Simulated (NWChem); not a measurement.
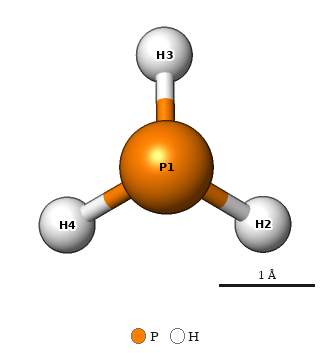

**Figure 1.** The input geometry (ball-and-stick view, seen on its broad side; atoms are numbered from 1 in the order of the input).

Property calculation, with input and output: PH₃ (part 1 of 2)

System: PH₃, SMILES P.
Method: BLYP/4-31G, RKS, dispersion D3(BJ) (NWChem 7.3.0).

The geometry comes from this level: PBE0-D4/def2-TZVP.

**Input file**
```
start h3p
title "H3P"
memory stack 880 mb heap 220 mb global 1100 mb
charge 0

geometry units angstroms noautoz
   P        0.346000      -0.326500      -0.332800
   H        0.630900      -0.034000       1.027000
   H       -1.005500      -0.663000      -0.057200
   H        0.028700       1.023500      -0.636900
end

basis "ao basis" cartesian
   * library 4-31G
end

dft
   xc becke88 lyp
   disp vdw 4
   grid fine
   convergence energy 1e-05
   print medium
end

property
   efield
   octupole
   efieldgrad
   electrondensity
end

task dft property
```

Machine: 1 thread of Intel Xeon (Granite Rapids), 16 GiB of memory available, shared host.

Command:
```bash
nwchem h3p.nw > h3p.out
```

**Log**
```
Northwest Computational Chemistry Package (NWChem) 7.3.0
             --------------------------------------------------------

           Job information
           ---------------

    nwchem branch   = 7.3.0
    use scalapack   = T
    input           = h3p.nw
    prefix          = h3p.
    data base       = ./h3p.db
    status          = startup
    nproc           =        1

           Memory information
           ------------------

    heap     =     28835836 doubles =      220.0 Mbytes
    stack    =    115343361 doubles =      880.0 Mbytes
    global   =    144179200 doubles =     1100.0 Mbytes (distinct from heap & stack)
    total    =    288358397 doubles =     2200.0 Mbytes
    verify   = yes
    hardfail = no

           Directory information
           ---------------------

  0 permanent = .
  0 scratch   = .

                                NWChem Input Module
                                -------------------

                                        H3P
                                        ---

 Scaling coordinates for geometry "geometry" by  1.889725989
 (inverse scale =  0.529177249)

 C3  symmetry detected

                             Geometry "geometry" -> ""
                             -------------------------

 Output coordinates in angstroms (scale by  1.889725989 to convert to a.u.)

  No.       Tag          Charge          X              Y              Z
 ---- ---------------- ---------- -------------- -------------- --------------
    1 P                   15.0000     0.00000000     0.00000000     0.12901781
    2 H                    1.0000     1.13047946     0.37215560    -0.64508905
    3 H                    1.0000    -0.88753593     0.79294613    -0.64508905
    4 H                    1.0000    -0.24294353    -1.16510173    -0.64508905

      Atomic Mass
      -----------

      P                 30.973760
      H                  1.007825

 Effective nuclear repulsion energy (a.u.)      17.5426247913

            Nuclear Dipole moment (a.u.)
            ----------------------------
        X                 Y               Z
 ---------------- ---------------- ----------------
     0.0000000000     0.0000000000    -0.0000000000

      Symmetry information
      --------------------

 Group name             C3
 Group number              5
 Group order               3
 No. of unique centers     2

      Symmetry unique atoms

     1    2

            XYZ format geometry
            -------------------
     4
 geometry
 P                     0.00000000     0.00000000     0.12901781
 H                     1.13047946     0.37215560    -0.64508905
 H                    -0.88753593     0.79294613    -0.64508905
 H                    -0.24294353    -1.16510173    -0.64508905

 ==============================================================================
                                internuclear distances
 ------------------------------------------------------------------------------
       center one      |      center two      | atomic units |  angstroms
 ------------------------------------------------------------------------------
    2 H                |   1 P                |     2.68296  |     1.41976
    3 H                |   1 P                |     2.68296  |     1.41976
    4 H                |   1 P                |     2.68296  |     1.41976
 ------------------------------------------------------------------------------
                         number of included internuclear distances:          3
 ==============================================================================

 ==============================================================================
                                 internuclear angles
 ------------------------------------------------------------------------------
        center 1       |       center 2       |       center 3       |  degrees
 ------------------------------------------------------------------------------
    2 H                |   1 P                |   3 H                |    93.10
    2 H                |   1 P                |   4 H                |    93.10
    3 H                |   1 P                |   4 H                |    93.10
 ------------------------------------------------------------------------------
                            number of included internuclear angles:          3
 ==============================================================================

 Summary of "ao basis" -> "" (cartesian)
 ------------------------------------------------------------------------------
       Tag                 Description            Shells   Functions and Types
 ---------------- ------------------------------  ------  ---------------------
 *                           4-31G                    on all atoms

                              NWChem Property Module
                              ----------------------

                                        H3P

  itol2e modified to match energy
  convergence criterion.

                                 NWChem DFT Module
                                 -----------------

                                        H3P

                      Basis "ao basis" -> "ao basis" (cartesian)
                      -----
  [basis functions not shown]

 Summary of "ao basis" -> "ao basis" (cartesian)
 ------------------------------------------------------------------------------
       Tag                 Description            Shells   Functions and Types
 ---------------- ------------------------------  ------  ---------------------
 P                           4-31G                   7       13   4s3p
 H                           4-31G                   2        2   2s

 Summary of "ao basis" -> "ao basis" (cartesian)
 ------------------------------------------------------------------------------
       Tag                 Description            Shells   Functions and Types
 ---------------- ------------------------------  ------  ---------------------
 P                           4-31G                   7       13   4s3p
 H                           4-31G                   2        2   2s

      Symmetry analysis of basis
      --------------------------

        a           9
        e+          5
        e-          5

  Caching 1-el integrals
  Rotation of axis
  itol2e modified to match energy
  convergence criterion.

            General Information
            -------------------
          SCF calculation type: DFT
          Wavefunction type:  closed shell.
          No. of atoms     :     4
          No. of electrons :    18
           Alpha electrons :     9
            Beta electrons :     9
          Charge           :     0
          Spin multiplicity:     1
          Use of symmetry is: on ; symmetry adaption is: on
          Maximum number of iterations:  50
          AO basis - number of functions:    19
                     number of shells:    13
          Convergence on energy requested:  1.00D-07
          Convergence on density requested:  1.00D-05
          Convergence on gradient requested:  5.00D-04

              XC Information
              --------------
                    Becke 1988 Exchange Functional  1.000
              Lee-Yang-Parr Correlation Functional  1.000

             Grid Information
             ----------------
          Grid used for XC integration:  fine
          Radial quadrature: Mura-Knowles
          Angular quadrature: Lebedev.
          Tag              B.-S. Rad. Rad. Pts. Rad. Cut. Ang. Pts.
          ---              ---------- --------- --------- ---------
          P                   1.00      123           6.0       770
          H                   0.35       60           7.0       590
          Grid pruning is: on
          Number of quadrature shells:   183
          Spatial weights used:  Erf1

          Convergence Information
          -----------------------
          Convergence aids based upon iterative change in
          total energy or number of iterations.
          Levelshifting, if invoked, occurs when the
          HOMO/LUMO gap drops below (HL_TOL):  1.00D-02
          DIIS, if invoked, will attempt to extrapolate
          using up to (NFOCK): 10 stored Fock matrices.

                    Damping( 0%)  Levelshifting(0.5)       DIIS
                  --------------- ------------------- ---------------
          dE  on:    start            ASAP                start
          dE off:    2 iters         50 iters            50 iters

      Screening Tolerance Information
      -------------------------------
          Density screening/tol_rho:  1.00D-11
          AO Gaussian exp screening on grid/accAOfunc:  16
          CD Gaussian exp screening on grid/accCDfunc:  20
          XC Gaussian exp screening on grid/accXCfunc:  20
          Schwarz screening/accCoul:  1.00D-08

      Dispersion Parameters
      ---------------------

           DFT-D3BJ Model
          s6 scale factor  :        1.000000000000
          s8 scale factor  :        2.699600000000
          a1 parameter     :        0.429800000000
          a2 parameter     :        4.235900000000
              vdW contrib  :       -0.002960437559

      Superposition of Atomic Density Guess
      -------------------------------------

 Sum of atomic energies:        -341.75388192

      Non-variational initial energy
      ------------------------------

 Total energy =    -341.968474
 1-e energy   =    -507.388120
 2-e energy   =     147.877021
 HOMO         =      -0.294929
 LUMO         =       0.139469

      Symmetry analysis of molecular orbitals - initial
      -------------------------------------------------

  Numbering of irreducible representations:

     1 a           2 e+          3 e-

  Orbital symmetries:

     1 a           2 a           3 e+          4 e+          5 a
     6 a           7 e+          8 e+          9 a          10 e+
    11 e+         12 a          13 e+         14 e+         15 a
    16 a          17 e+         18 e+         19 a

   Time after variat. SCF:      0.0
   Time prior to 1st pass:      0.0

 Grid_pts file          = ./h3p.gridpts.0
 Record size in doubles =  12289        No. of grid_pts per rec  =   3070
 Max. records in memory =     52        Max. recs in file   = *********

           Memory utilization after 1st SCF pass:
           Heap Space remaining (MW):        0.00                  12
          Stack Space remaining (MW):      115.34           115343100

   convergence    iter        energy       DeltaE   RMS-Dens  Diis-err    time
 ---------------- ----- ----------------- --------- --------- ---------  ------
 d= 0,ls=0.0,diis     1   -342.6846424445 -3.60D+02  2.67D-02  1.81D-01     0.1
 d= 0,ls=0.0,diis     2   -342.7030767755 -1.84D-02  9.45D-03  9.34D-03     0.1
 d= 0,ls=0.0,diis     3   -342.7047128756 -1.64D-03  3.44D-03  2.19D-03     0.1
 d= 0,ls=0.0,diis     4   -342.7051458526 -4.33D-04  6.00D-04  1.91D-04     0.2
 d= 0,ls=0.0,diis     5   -342.7051721075 -2.63D-05  4.49D-05  3.72D-07     0.2
 d= 0,ls=0.0,diis     6   -342.7051721891 -8.16D-08  1.30D-06  2.05D-10     0.2

         Total DFT energy =     -342.705172189071
      One electron energy =     -507.848841862949
           Coulomb energy =      171.891938857864
    Exchange-Corr. energy =      -24.287933537755
 Nuclear repulsion energy =       17.542624791328

    Dispersion correction =       -0.002960437559

 Numeric. integr. density =       18.000000497797

     Total iterative time =      0.2s

                  Occupations of the irreducible representations
                  ----------------------------------------------

                     irrep           alpha         beta
                     --------     --------     --------
                     a                 5.0          5.0
                     e+                4.0          4.0
                     e-                0.0          0.0

                       DFT Final Molecular Orbital Analysis
                       ------------------------------------

 Vector    1  Occ=2.000000D+00  E=-7.625278D+01  Symmetry=a
              MO Center=  1.6D-20,  5.5D-21,  1.3D-01, r^2= 4.1D-03
   Bfn.  Coefficient  Atom+Function         Bfn.  Coefficient  Atom+Function
  ----- ------------  ---------------      ----- ------------  ---------------
     1      0.991338  1 P  s                  2      0.029218  1 P  s

 Vector    2  Occ=2.000000D+00  E=-6.301576D+00  Symmetry=a
              MO Center=  2.4D-17,  7.5D-17,  1.2D-01, r^2= 9.1D-02
   Bfn.  Coefficient  Atom+Function         Bfn.  Coefficient  Atom+Function
  ----- ------------  ---------------      ----- ------------  ---------------
     2      1.006364  1 P  s                  1     -0.272906  1 P  s
     6      0.113405  1 P  s                 10     -0.044901  1 P  s

 Vector    3  Occ=2.000000D+00  E=-4.532466D+00  Symmetry=e+
              MO Center=  1.6D-05,  5.4D-06,  1.3D-01, r^2= 8.4D-02
   Bfn.  Coefficient  Atom+Function         Bfn.  Coefficient  Atom+Function
  ----- ------------  ---------------      ----- ------------  ---------------
     3      0.919001  1 P  px                 4      0.294176  1 P  py
     7      0.085288  1 P  px                 8      0.027301  1 P  py

 Vector    4  Occ=2.000000D+00  E=-4.532466D+00  Symmetry=e+
              MO Center= -1.6D-05, -5.4D-06,  1.3D-01, r^2= 8.4D-02
   Bfn.  Coefficient  Atom+Function         Bfn.  Coefficient  Atom+Function
  ----- ------------  ---------------      ----- ------------  ---------------
     4      0.919001  1 P  py                 3     -0.294176  1 P  px
     8      0.085288  1 P  py                 7     -0.027301  1 P  px

 Vector    5  Occ=2.000000D+00  E=-4.525741D+00  Symmetry=a
              MO Center= -4.7D-17, -7.7D-17,  1.4D-01, r^2= 8.4D-02
   Bfn.  Coefficient  Atom+Function         Bfn.  Coefficient  Atom+Function
  ----- ------------  ---------------      ----- ------------  ---------------
     5      0.965044  1 P  pz                 9      0.088754  1 P  pz

 Vector    6  Occ=2.000000D+00  E=-5.997032D-01  Symmetry=a
              MO Center=  2.0D-16,  2.8D-16, -3.0D-01, r^2= 1.3D+00
   Bfn.  Coefficient  Atom+Function         Bfn.  Coefficient  Atom+Function
  ----- ------------  ---------------      ----- ------------  ---------------
    10      0.719445  1 P  s                  2     -0.350475  1 P  s
    13     -0.153767  1 P  pz                 6      0.139010  1 P  s
    14      0.138350  2 H  s                 16      0.138350  3 H  s
    18      0.138350  4 H  s                  9     -0.090473  1 P  pz
     5      0.071858  1 P  pz                 1      0.069081  1 P  s
```

Run time: the NWChem run behind this (4 atoms in its input) took 0.8 s (wall time) on one thread of Intel Xeon 6975P-C (Granite Rapids). The machine was shared with other jobs.
